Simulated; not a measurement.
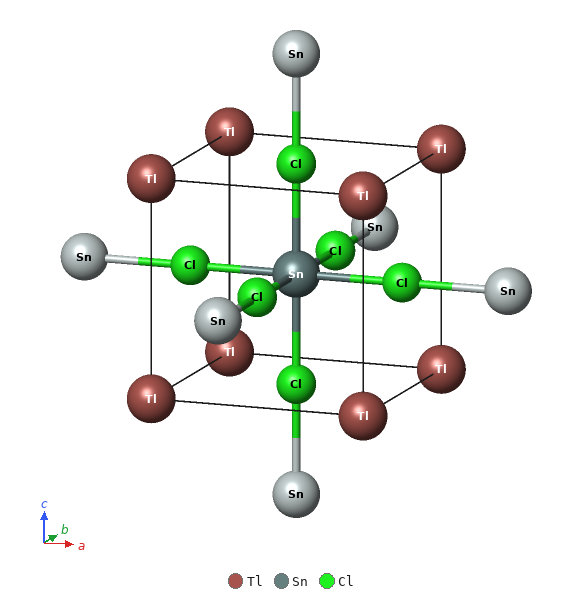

An orthographic ball-and-stick view of the structure, slightly off an axis. Lines trace the edges of the conventional unit cell. Neighbours across the faces are drawn wherever a bond reaches them, in fainter colours.

TlSnCl3, cubic perovskite, space group Pm-3m (No. 221), a = 5.517 Å, b = 5.517 Å, c = 5.517 Å, α = 90.00°, β = 90.00°, γ = 90.00°. It goes back to a structure type filled with these elements by a generator (whether the compound takes this form wasn't checked). Earlier steps of the study may have refined or changed the cell and positions. It was run through an electronic-structure code as a DFT input.

This one geometry was computed with an electronic-structure code (DFT, plane waves, PAW) at six levels of theory: PBE with spin-orbit coupling, PBE, HSE06, r2SCAN, dielectric-dependent PBE0 (fraction 1/eps_inf of PBE) and LDA. It was relaxed beforehand with r2SCAN.

Question: Which level gives the highest pressure at this volume, and what does that say about its equilibrium volume?

Answer: Highest: PBE with spin-orbit coupling (0.8 GPa), PBE (0.8 GPa), HSE06 (0.6 GPa) and dielectric-dependent PBE0 (fraction 1/eps_inf of PBE) (0.7 GPa), which points to the largest equilibrium volume. Lowest, with the smallest volume: LDA (-2.2 GPa). Levels within 0.5 GPa of each other can't be told apart.

Question: How does the band gap change with the level of theory?

Answer: PBE with spin-orbit coupling: a gap of 0.21 eV, indirect; LDA: a gap of 0.48 eV, indirect; PBE: a gap of 0.64 eV, indirect; r2SCAN: a gap of 0.73 eV, indirect; HSE06: a gap of 1.15 eV, indirect; dielectric-dependent PBE0 (fraction 1/eps_inf of PBE): a gap of 1.41 eV, indirect.

Question: Collect the results in a table.

Answer:
| level | cutoff (eV) | k-mesh of the run's cell | gap (eV) | pressure (GPa) |
| --- | --- | --- | --- | --- |
| PBE with spin-orbit coupling | 420 | 6×6×6 | 0.21 | 0.8 |
| PBE | 420 | 6×6×6 | 0.64 | 0.8 |
| HSE06 | 420 | 4×4×4 | 1.15 | 0.6 |
| r2SCAN | 500 | 6×6×6 | 0.73 | -0.1 |
| dielectric-dependent PBE0 (fraction 1/eps_inf of PBE) | 420 | 4×4×4 | 1.41 | 0.7 |
| LDA | 420 | 6×6×6 | 0.48 | -2.2 |

Gaps are taken on the k-mesh, the band path or extra points of each run.

Run times: 6 timed runs behind this (inputs of 5 atoms) took 4.3 s to 2 min of wall time each (median 21 s), on 4 threads (processor not recorded). For example: LDA single point, 4.3 s; PBE band structure, 7 s; r2SCAN single point, 9.8 s; HSE06 single point, 1.7 min. Each time covers all that its run computed. The program was a development build.
